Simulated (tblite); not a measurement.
# Geometry relaxation, with input and output: C₂H₅SSi

System: C₂H₅SSi, multiplicity 2, SMILES CC([SiH2])=S.
Method: GFN2-xTB geometry optimisation, gas phase (tblite 0.8.0).

It belongs to a series of runs on one base structure; here: X = H replaced by C(S)CH3.

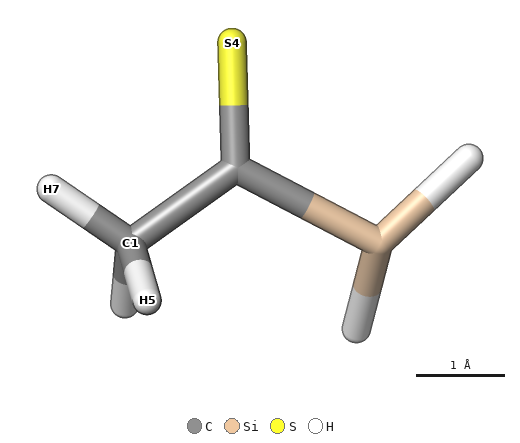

*The input geometry (stick view, seen at a tilt; atoms are numbered from 1 in the order of the input).*

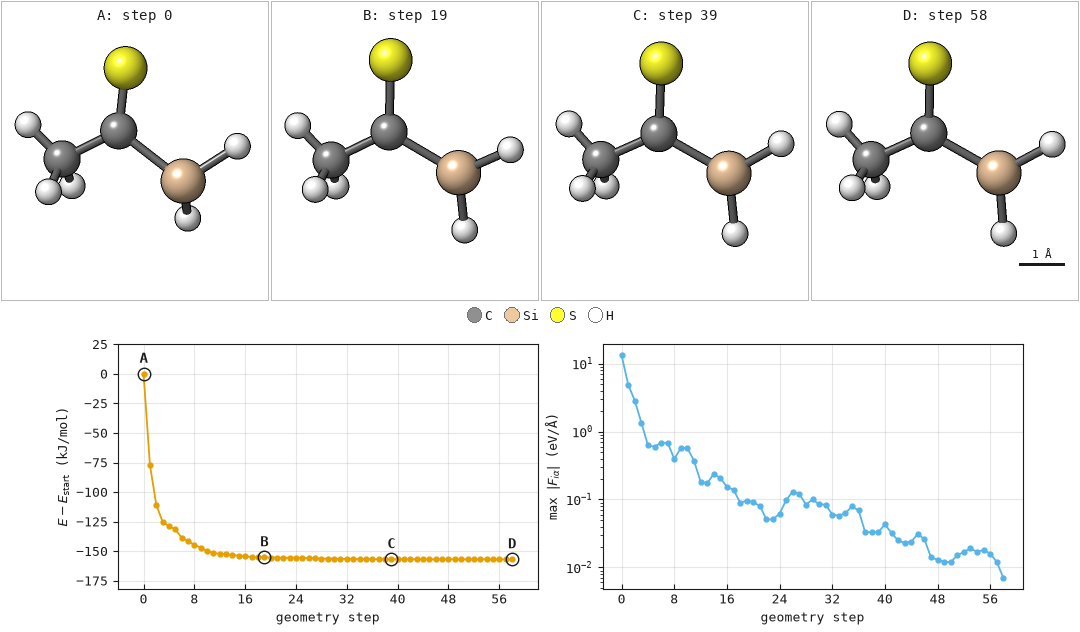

*Frames of the relaxation (ball-and-stick view, seen at a tilt) above the curves, on which the letters mark them (steps are counted from 0).*

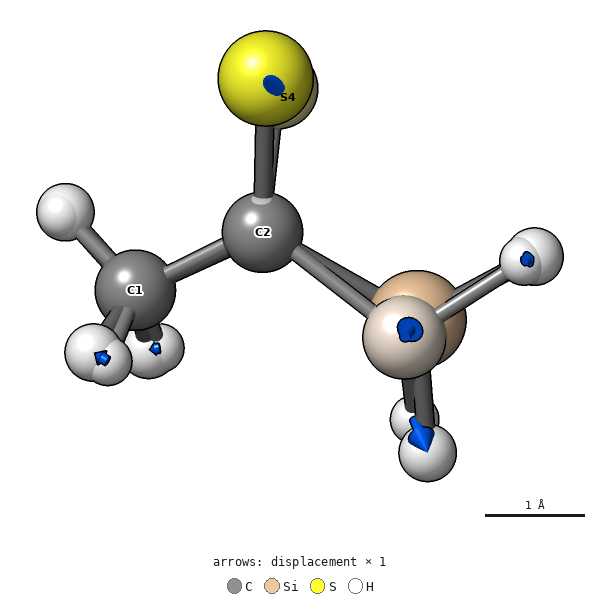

*Start (faint) and end (solid) with the displacements as blue arrows, at true length (ball-and-stick view, seen at a tilt). The two geometries are laid on each other by the best rigid fit.*

The atom that moves furthest after the best rigid fit is H9 (0.49 Å). By element the largest moves are H 0.49 Å, Si 0.44 Å, S 0.41 Å, C 0.07 Å. Among the contacts that change: C2–S4 1.434 → 1.684 Å, C2–Si3 1.865 → 1.811 Å, Si3–H9 1.487 → 1.456 Å, C1–H5 1.119 → 1.092 Å. Among the angles that change: C2–Si3–H9 104.6° → 121.9°, C2–Si3–H8 110.5° → 119.8°, H8–Si3–H9 111.3° → 118.3°. The energy falls by 156.9 kJ/mol in 58 geometry steps. Largest force component: 13 eV/Å at the start, 0.007 eV/Å at the end. (Atoms are counted from 1 in the order of the input.)

The input and output of the run follow.

### The input
```
{"job": {"kind": "relax", "xc": "GFN2-xTB", "basis": "xTB"}, "charge": 0, "multiplicity": 2}
C     -1.279600    -0.046800     0.055200
C      0.054200     0.603100    -0.087000
Si     1.547000    -0.370800     0.461300
S      0.238200     1.926600    -0.607200
H     -1.413100    -0.306600     1.135500
H     -1.242300    -1.027100    -0.488600
H     -2.074000     0.610700    -0.332800
H      2.779300     0.304500     0.052300
H      1.403900    -1.687500    -0.214000
```

The first line tells a small driver script what to run in tblite; the rest is the geometry in Å.

Command:
```bash
OMP_NUM_THREADS=1 python <driver script> task.json out
```

### Output
```
step      E/eV     max force
  0    -317.62483   14.372
  1    -318.42149    5.516
  2    -318.77309    3.009
  3    -318.92183    1.418
  4    -318.95920    0.647
  5    -318.98767    0.605
  6    -319.06200    0.781
  7    -319.08899    0.722
  8    -319.12387    0.491
  9    -319.14823    0.578
 10    -319.17862    0.585
 11    -319.19399    0.425
 12    -319.20250    0.217
 13    -319.20763    0.202
 14    -319.21274    0.293
 15    -319.21899    0.284
 16    -319.22510    0.193
 17    -319.22941    0.183
 18    -319.23169    0.127
 19    -319.23334    0.112
 20    -319.23470    0.095
 21    -319.23573    0.085
 22    -319.23634    0.074
 23    -319.23679    0.064
 24    -319.23733    0.075
 25    -319.23833    0.119
 26    -319.23997    0.153
 27    -319.24202    0.145
 28    -319.24368    0.100
 29    -319.24482    0.105
 30    -319.24574    0.090
 31    -319.24645    0.085
 32    -319.24698    0.066
 33    -319.24749    0.059
 34    -319.24813    0.082
 35    -319.24890    0.098
 36    -319.24953    0.076
 37    -319.24980    0.038
 38    -319.24993    0.038
 39    -319.25005    0.036
 40    -319.25018    0.046
 41    -319.25030    0.035
 42    -319.25037    0.026
 43    -319.25042    0.025
 44    -319.25048    0.025
 45    -319.25055    0.031
 46    -319.25062    0.026
 47    -319.25068    0.018
 48    -319.25071    0.015
 49    -319.25074    0.013
 50    -319.25076    0.015
 51    -319.25080    0.016
 52    -319.25085    0.019
 53    -319.25090    0.021
 54    -319.25095    0.020
 55    -319.25102    0.020
 56    -319.25108    0.017
 57    -319.25112    0.013
 58    -319.25114    0.008
```

### Trajectory as extended XYZ (Å, eV, eV/Å), 24 of the 59 frames kept, from step=0 to step=58
```
9
Properties=species:S:1:pos:R:3:forces:R:3 step=0 energy=-317.62483
C    -1.2796   -0.0468    0.0552   -0.2390  -1.2410   0.4170
C     0.0542    0.6031   -0.0870   -1.6540 -12.0950   4.9900
Si    1.5470   -0.3708    0.4613    0.3880  -0.6780  -0.5390
S     0.2382    1.9266   -0.6072    1.8580  13.2670  -5.2050
H    -1.4131   -0.3066    1.1355   -0.2890   0.2930  -0.8280
H    -1.2423   -1.0271   -0.4886   -0.3470   0.7980   0.3270
H    -2.0740    0.6107   -0.3328    0.2200  -0.4740   0.2740
H     2.7793    0.3045    0.0523   -0.0880  -0.0390   0.1920
H     1.4039   -1.6875   -0.2140    0.1510   0.1670   0.3720
9
Properties=species:S:1:pos:R:3:forces:R:3 step=3 energy=-318.92183
C    -1.2964   -0.0849    0.0696    0.5450   0.4020  -0.0840
C     0.0578    0.5594   -0.0575   -0.1600  -1.2710   0.5600
Si    1.5717   -0.3904    0.4193   -0.3880   0.1840  -0.5830
S     0.2595    2.0486   -0.6497    0.1150   1.3480  -0.4260
H    -1.4441   -0.3054    1.1227   -0.3570  -0.0440   0.0260
H    -1.2704   -1.0196   -0.4847   -0.2630  -0.0580  -0.0190
H    -2.0612    0.5913   -0.3207    0.0280  -0.2810   0.1540
H     2.7816    0.3041    0.0679    0.3390   0.1090   0.1540
H     1.4151   -1.6970   -0.1920    0.1400  -0.3900   0.2180
9
Properties=species:S:1:pos:R:3:forces:R:3 step=5 energy=-318.98767
C    -1.2863   -0.0792    0.0693    0.1030  -0.0750   0.0740
C     0.0591    0.5436   -0.0488   -0.0230   0.3280  -0.0930
Si    1.5641   -0.3857    0.3984    0.0830   0.0520  -0.5970
S     0.2614    2.0744   -0.6561   -0.0240   0.0940   0.0920
H    -1.4565   -0.3067    1.1222   -0.2810  -0.0200  -0.0540
H    -1.2799   -1.0204   -0.4846   -0.2040   0.0350   0.0380
H    -2.0596    0.5830   -0.3160    0.0080  -0.1000   0.0700
H     2.7912    0.3068    0.0741    0.1880   0.0230   0.2050
H     1.4201   -1.7098   -0.1837    0.1500  -0.3380   0.2640
9
Properties=species:S:1:pos:R:3:forces:R:3 step=8 energy=-319.12387
C    -1.2705   -0.0854    0.0841   -0.3430   0.1260  -0.0770
C     0.0633    0.5891   -0.0547   -0.0120  -0.3400  -0.0990
Si    1.5791   -0.3759    0.2096    0.0410  -0.0150  -0.3230
S     0.2571    2.1503   -0.6453   -0.1970  -0.1530   0.2330
H    -1.5405   -0.3142    1.1144    0.2780   0.0180   0.1470
H    -1.3400   -1.0184   -0.4770    0.2840  -0.0330   0.0070
H    -2.0554    0.5501   -0.2934   -0.2220   0.3950  -0.1900
H     2.8515    0.3147    0.1353    0.0180  -0.1070   0.0710
H     1.4690   -1.8042   -0.0982    0.1510   0.1090   0.2300
9
Properties=species:S:1:pos:R:3:forces:R:3 step=10 energy=-319.17862
C    -1.3029   -0.0822    0.0847    0.3400   0.3370  -0.1840
C     0.0574    0.5826   -0.0699   -0.1310  -0.5700  -0.0250
Si    1.5987   -0.3770    0.1076   -0.3400   0.0700  -0.0780
S     0.2366    2.1621   -0.6175   -0.1610  -0.0550   0.1840
H    -1.5441   -0.3141    1.1218    0.1710   0.0990   0.0530
H    -1.3348   -1.0176   -0.4719    0.0420  -0.0240  -0.0250
H    -2.0737    0.5758   -0.3029   -0.0600   0.0930  -0.0270
H     2.8743    0.3064    0.1660   -0.0090  -0.0870  -0.0250
H     1.5020   -1.8301   -0.0431    0.1490   0.1380   0.1260
9
Properties=species:S:1:pos:R:3:forces:R:3 step=13 energy=-319.20763
C    -1.3082   -0.0688    0.0738   -0.0170  -0.1320  -0.0150
C     0.0457    0.5513   -0.0868    0.0250   0.1620  -0.1180
Si    1.5926   -0.3751    0.0642    0.0390  -0.0440   0.0690
S     0.2125    2.1531   -0.5844   -0.0520   0.0370   0.1240
H    -1.5237   -0.3010    1.1223    0.0530   0.1390  -0.1000
H    -1.3277   -1.0144   -0.4699   -0.1730   0.0060  -0.0230
H    -2.0834    0.5969   -0.3100    0.1160  -0.0920   0.0620
H     2.8765    0.2925    0.1748   -0.0970  -0.0570  -0.0660
H     1.5291   -1.8284   -0.0092    0.1050  -0.0190   0.0680
9
Properties=species:S:1:pos:R:3:forces:R:3 step=15 energy=-319.21899
C    -1.3016   -0.0702    0.0654   -0.2070  -0.1530   0.0000
C     0.0420    0.5461   -0.1040    0.1790   0.1960  -0.1020
Si    1.5871   -0.3774    0.0471    0.1240  -0.1110   0.0920
S     0.1963    2.1585   -0.5577   -0.0130   0.1530   0.0650
H    -1.5128   -0.2813    1.1135    0.0410   0.0210   0.0830
H    -1.3457   -1.0139   -0.4721   -0.1140  -0.1220  -0.0540
H    -2.0760    0.5942   -0.3053   -0.0320   0.0600  -0.0570
H     2.8704    0.2811    0.1730   -0.0330   0.0120  -0.0720
H     1.5538   -1.8312    0.0150    0.0540  -0.0560   0.0450
9
Properties=species:S:1:pos:R:3:forces:R:3 step=18 energy=-319.23169
C    -1.3046   -0.0784    0.0515    0.0220   0.0900  -0.0300
C     0.0471    0.5482   -0.1381   -0.0360  -0.0640  -0.0030
Si    1.5880   -0.3910    0.0205   -0.0190  -0.0230   0.0790
S     0.1705    2.1843   -0.5103    0.0280   0.0350   0.0450
H    -1.4943   -0.2538    1.1111    0.0360  -0.0760   0.0170
H    -1.3821   -1.0260   -0.4790   -0.0110  -0.0290   0.0420
H    -2.0731    0.5994   -0.3071   -0.0630   0.0390  -0.0860
H     2.8647    0.2677    0.1658    0.0640   0.0780  -0.0770
H     1.5973   -1.8445    0.0604   -0.0200  -0.0510   0.0140
9
Properties=species:S:1:pos:R:3:forces:R:3 step=20 energy=-319.23470
C    -1.3064   -0.0763    0.0494    0.0140   0.0200  -0.0110
C     0.0482    0.5471   -0.1395   -0.0620  -0.0200   0.0070
Si    1.5871   -0.3932    0.0398   -0.0060   0.0520   0.0190
S     0.1735    2.1860   -0.5078    0.0300  -0.0400   0.0520
H    -1.4878   -0.2578    1.1129    0.0000  -0.0130  -0.0920
H    -1.3832   -1.0299   -0.4776   -0.0090   0.0710   0.0620
H    -2.0766    0.6026   -0.3139    0.0220  -0.0470  -0.0070
H     2.8654    0.2736    0.1553    0.0210   0.0390  -0.0610
H     1.5934   -1.8462    0.0562   -0.0100  -0.0620   0.0310
9
Properties=species:S:1:pos:R:3:forces:R:3 step=23 energy=-319.23679
C    -1.3067   -0.0741    0.0443   -0.0110  -0.0150   0.0020
C     0.0460    0.5441   -0.1446    0.0350   0.0080   0.0240
Si    1.5857   -0.3934    0.0519    0.0260  -0.0240  -0.0260
S     0.1749    2.1864   -0.4929    0.0360  -0.0250   0.0310
H    -1.4810   -0.2568    1.1060   -0.0510   0.0080   0.0080
H    -1.3901   -1.0288   -0.4731    0.0100  -0.0140  -0.0250
H    -2.0770    0.6016   -0.3197   -0.0100   0.0000  -0.0040
H     2.8656    0.2792    0.1396   -0.0240   0.0120  -0.0470
H     1.5962   -1.8522    0.0634   -0.0110   0.0510   0.0370
9
Properties=species:S:1:pos:R:3:forces:R:3 step=25 energy=-319.23833
C    -1.3084   -0.0738    0.0401    0.0300   0.0140  -0.0070
C     0.0466    0.5415   -0.1475    0.0290  -0.0760   0.0530
Si    1.5884   -0.3955    0.0449   -0.0110  -0.0310  -0.0190
S     0.1782    2.1854   -0.4725    0.0420   0.0580   0.0020
H    -1.4839   -0.2532    1.0995   -0.0570   0.0010   0.0980
H    -1.3965   -1.0281   -0.4718    0.0260  -0.0860  -0.0780
H    -2.0782    0.6003   -0.3239   -0.0280   0.0450  -0.0280
H     2.8650    0.2838    0.1239   -0.0190   0.0120  -0.0480
H     1.6023   -1.8544    0.0820   -0.0120   0.0630   0.0270
9
Properties=species:S:1:pos:R:3:forces:R:3 step=28 energy=-319.24368
C    -1.3145   -0.0743    0.0294    0.0040  -0.0230   0.0210
C     0.0513    0.5269   -0.1389   -0.0730  -0.0400   0.0550
Si    1.5996   -0.4027    0.0254   -0.0770   0.0460   0.0090
S     0.2092    2.1803   -0.4059    0.0050   0.0640  -0.0170
H    -1.5123   -0.2472    1.0876   -0.0090   0.0100   0.0680
H    -1.4053   -1.0330   -0.4768    0.0530  -0.0440  -0.0670
H    -2.0837    0.5990   -0.3442    0.0840   0.0420  -0.0350
H     2.8600    0.3091    0.0532   -0.0090  -0.0220  -0.0410
H     1.6093   -1.8520    0.1450    0.0220  -0.0330   0.0070
9
Properties=species:S:1:pos:R:3:forces:R:3 step=30 energy=-319.24574
C    -1.3165   -0.0776    0.0294   -0.0330  -0.0310   0.0240
C     0.0494    0.5221   -0.1285   -0.0430   0.0760   0.0210
Si    1.5986   -0.4017    0.0260   -0.0300   0.0250   0.0120
S     0.2224    2.1787   -0.3917   -0.0400  -0.0180   0.0000
H    -1.5242   -0.2464    1.0892    0.0000  -0.0080  -0.0330
H    -1.4003   -1.0369   -0.4837    0.0340   0.0450   0.0180
H    -2.0791    0.6006   -0.3523    0.0850  -0.0010  -0.0200
H     2.8557    0.3161    0.0274   -0.0070  -0.0310  -0.0310
H     1.6076   -1.8490    0.1589    0.0340  -0.0560   0.0080
9
Properties=species:S:1:pos:R:3:forces:R:3 step=33 energy=-319.24749
C    -1.3184   -0.0808    0.0298    0.0300   0.0470  -0.0050
C     0.0446    0.5240   -0.1208    0.0530   0.0100   0.0240
Si    1.5929   -0.4013    0.0309    0.0200  -0.0540   0.0060
S     0.2235    2.1796   -0.3791   -0.0580   0.0110  -0.0040
H    -1.5299   -0.2454    1.0879   -0.0370  -0.0300  -0.0120
H    -1.3957   -1.0371   -0.4872    0.0180   0.0140   0.0260
H    -2.0675    0.6030   -0.3613   -0.0330   0.0070  -0.0180
H     2.8505    0.3158    0.0039   -0.0110  -0.0310  -0.0190
H     1.6135   -1.8520    0.1708    0.0190   0.0260   0.0020
9
Properties=species:S:1:pos:R:3:forces:R:3 step=35 energy=-319.24890
C    -1.3190   -0.0791    0.0277    0.0530   0.0590  -0.0180
C     0.0453    0.5257   -0.1120    0.0480  -0.0790   0.0320
Si    1.5916   -0.4071    0.0270    0.0110  -0.0370   0.0100
S     0.2200    2.1813   -0.3548   -0.0320   0.0700  -0.0140
H    -1.5428   -0.2454    1.0817   -0.0420  -0.0080   0.0310
H    -1.3922   -1.0350   -0.4873    0.0180  -0.0330  -0.0140
H    -2.0603    0.6058   -0.3744   -0.0660   0.0140  -0.0080
H     2.8448    0.3146   -0.0291    0.0100  -0.0230  -0.0130
H     1.6260   -1.8548    0.1959    0.0010   0.0370  -0.0060
9
Properties=species:S:1:pos:R:3:forces:R:3 step=38 energy=-319.24993
C    -1.3176   -0.0760    0.0278   -0.0140  -0.0140  -0.0040
C     0.0488    0.5261   -0.0996   -0.0110   0.0070   0.0020
Si    1.5923   -0.4115    0.0260    0.0070   0.0240   0.0120
S     0.2165    2.1847   -0.3443   -0.0070   0.0020   0.0050
H    -1.5585   -0.2480    1.0789   -0.0050   0.0240  -0.0080
H    -1.3840   -1.0335   -0.4880    0.0110   0.0000  -0.0090
H    -2.0581    0.6073   -0.3829   -0.0100  -0.0130   0.0130
H     2.8426    0.3115   -0.0517    0.0330  -0.0160  -0.0090
H     1.6315   -1.8546    0.2086   -0.0040  -0.0140  -0.0030
9
Properties=species:S:1:pos:R:3:forces:R:3 step=40 energy=-319.25018
C    -1.3172   -0.0761    0.0286   -0.0180  -0.0170   0.0040
C     0.0489    0.5275   -0.0970   -0.0120   0.0430  -0.0120
Si    1.5927   -0.4095    0.0314    0.0080   0.0130   0.0030
S     0.2140    2.1863   -0.3507   -0.0060  -0.0330   0.0150
H    -1.5599   -0.2478    1.0796    0.0030   0.0130  -0.0130
H    -1.3803   -1.0334   -0.4885    0.0030   0.0100   0.0040
H    -2.0599    0.6060   -0.3809    0.0050  -0.0150   0.0020
H     2.8463    0.3082   -0.0494    0.0210  -0.0160  -0.0040
H     1.6288   -1.8550    0.2018   -0.0040   0.0020   0.0010
9
Properties=species:S:1:pos:R:3:forces:R:3 step=43 energy=-319.25042
C    -1.3181   -0.0766    0.0272    0.0080   0.0050   0.0030
C     0.0481    0.5285   -0.0953    0.0010  -0.0060  -0.0050
Si    1.5935   -0.4084    0.0336   -0.0060   0.0020  -0.0060
S     0.2106    2.1868   -0.3426    0.0040   0.0120   0.0060
H    -1.5634   -0.2439    1.0774    0.0010  -0.0120   0.0100
H    -1.3779   -1.0335   -0.4898   -0.0060  -0.0060   0.0070
H    -2.0607    0.6044   -0.3833    0.0020  -0.0050  -0.0170
H     2.8503    0.3033   -0.0597    0.0060  -0.0130   0.0010
H     1.6312   -1.8546    0.2074   -0.0100   0.0230  -0.0010
9
Properties=species:S:1:pos:R:3:forces:R:3 step=45 energy=-319.25055
C    -1.3187   -0.0767    0.0262    0.0060   0.0030  -0.0030
C     0.0478    0.5282   -0.0956    0.0020  -0.0180   0.0060
Si    1.5939   -0.4079    0.0306   -0.0050   0.0100  -0.0040
S     0.2101    2.1874   -0.3333    0.0050   0.0310  -0.0010
H    -1.5658   -0.2422    1.0764    0.0030  -0.0110   0.0050
H    -1.3782   -1.0342   -0.4898   -0.0030  -0.0110   0.0100
H    -2.0608    0.6032   -0.3871    0.0040  -0.0020  -0.0120
H     2.8526    0.3000   -0.0673    0.0010  -0.0070   0.0010
H     1.6329   -1.8519    0.2147   -0.0120   0.0050  -0.0020
9
Properties=species:S:1:pos:R:3:forces:R:3 step=48 energy=-319.25071
C    -1.3185   -0.0771    0.0270    0.0010  -0.0050  -0.0060
C     0.0472    0.5303   -0.0949    0.0010   0.0090   0.0050
Si    1.5939   -0.4042    0.0301    0.0030   0.0010  -0.0040
S     0.2089    2.1909   -0.3322   -0.0050   0.0000   0.0030
H    -1.5674   -0.2435    1.0772    0.0070   0.0070  -0.0100
H    -1.3767   -1.0357   -0.4875    0.0080  -0.0080   0.0080
H    -2.0610    0.6001   -0.3904    0.0040   0.0010   0.0030
H     2.8584    0.2934   -0.0680   -0.0060   0.0030   0.0000
H     1.6288   -1.8480    0.2135   -0.0130  -0.0080   0.0000
9
Properties=species:S:1:pos:R:3:forces:R:3 step=50 energy=-319.25076
C    -1.3179   -0.0774    0.0270    0.0060   0.0000  -0.0010
C     0.0473    0.5317   -0.0937    0.0030   0.0090  -0.0030
Si    1.5937   -0.4031    0.0314   -0.0020  -0.0110  -0.0050
S     0.2081    2.1922   -0.3340   -0.0080  -0.0100   0.0070
H    -1.5668   -0.2441    1.0769    0.0030   0.0100  -0.0010
H    -1.3753   -1.0368   -0.4861    0.0110  -0.0040   0.0000
H    -2.0605    0.5994   -0.3906    0.0000  -0.0020   0.0010
H     2.8592    0.2922   -0.0671   -0.0020   0.0060   0.0010
H     1.6257   -1.8480    0.2109   -0.0120   0.0020   0.0000
9
Properties=species:S:1:pos:R:3:forces:R:3 step=53 energy=-319.25090
C    -1.3163   -0.0784    0.0248    0.0070   0.0050   0.0120
C     0.0478    0.5338   -0.0919    0.0030  -0.0100  -0.0150
Si    1.5936   -0.4025    0.0285   -0.0050  -0.0100  -0.0010
S     0.2053    2.1950   -0.3245   -0.0040   0.0060   0.0050
H    -1.5670   -0.2407    1.0744   -0.0050   0.0060   0.0190
H    -1.3706   -1.0411   -0.4827    0.0110   0.0130  -0.0080
H    -2.0587    0.5970   -0.3953   -0.0010  -0.0130  -0.0110
H     2.8604    0.2892   -0.0745    0.0020   0.0080   0.0020
H     1.6190   -1.8462    0.2159   -0.0070  -0.0030  -0.0020
9
Properties=species:S:1:pos:R:3:forces:R:3 step=55 energy=-319.25102
C    -1.3145   -0.0790    0.0241   -0.0040  -0.0010   0.0110
C     0.0485    0.5352   -0.0928    0.0000  -0.0050  -0.0100
Si    1.5936   -0.4026    0.0240    0.0050   0.0080   0.0030
S     0.2019    2.1974   -0.3170    0.0020   0.0130   0.0010
H    -1.5667   -0.2369    1.0743   -0.0020   0.0020   0.0110
H    -1.3656   -1.0437   -0.4803    0.0050   0.0160  -0.0010
H    -2.0580    0.5935   -0.3992    0.0020  -0.0160  -0.0110
H     2.8624    0.2867   -0.0773   -0.0080   0.0010   0.0010
H     1.6120   -1.8446    0.2190   -0.0010  -0.0180  -0.0040
9
Properties=species:S:1:pos:R:3:forces:R:3 step=58 energy=-319.25114
C    -1.3120   -0.0793    0.0258   -0.0030   0.0000  -0.0010
C     0.0494    0.5382   -0.0939   -0.0010   0.0050   0.0030
Si    1.5932   -0.4017    0.0246    0.0010   0.0020   0.0000
S     0.1981    2.2010   -0.3182    0.0060  -0.0010   0.0020
H    -1.5649   -0.2349    1.0764    0.0010   0.0050  -0.0030
H    -1.3588   -1.0445   -0.4773    0.0010  -0.0020   0.0050
H    -2.0571    0.5882   -0.4021   -0.0040  -0.0040  -0.0030
H     2.8638    0.2846   -0.0739   -0.0070  -0.0030   0.0010
H     1.6020   -1.8455    0.2133    0.0060  -0.0020  -0.0040
```

### Results in brief

| quantity | value |
| --- | --- |
| outcome | converged |
| total energy | −319.2511 eV |
| hardware | 1 CPU thread, shared host |
| peak memory | 0.18 GiB |

Cost: the GFN2-xTB geometry optimisation behind this (9 atoms in its input) took 0.24 s of wall time on one thread of Arm Neoverse V1. The machine was shared with other jobs, which can slow a run.
